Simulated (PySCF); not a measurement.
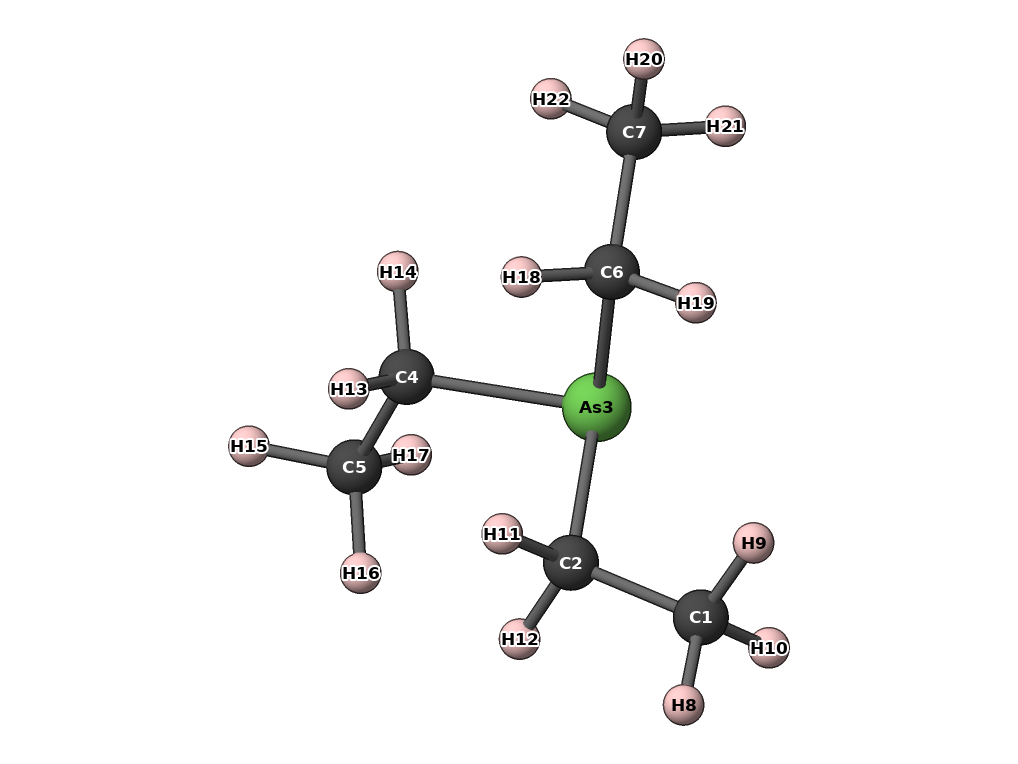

The questions are on isotropic NMR shieldings of the C atoms. The geometry was computed by an optimisation with PBE0-D3(BJ)/def2-SVP. No frequency run is at hand to confirm it as a minimum. Level of theory: GIAO PBE0/pcSseg-1 NMR shielding, non-relativistic, IEF-PCM acetone (PySCF 2.14.0).

Give the isotropic NMR shieldings of the C atoms atom by atom.

| atom | σ (ppm) |
| --- | --- |
| C1 | 172.4 |
| C2 | 160.0 |
| C4 | 159.8 |
| C5 | 172.4 |
| C6 | 159.8 |
| C7 | 172.4 |

The PBE0/pcSseg-1 NMR shielding run behind this (22 atoms in its input) took 61 s of wall time on one thread (processor not recorded).
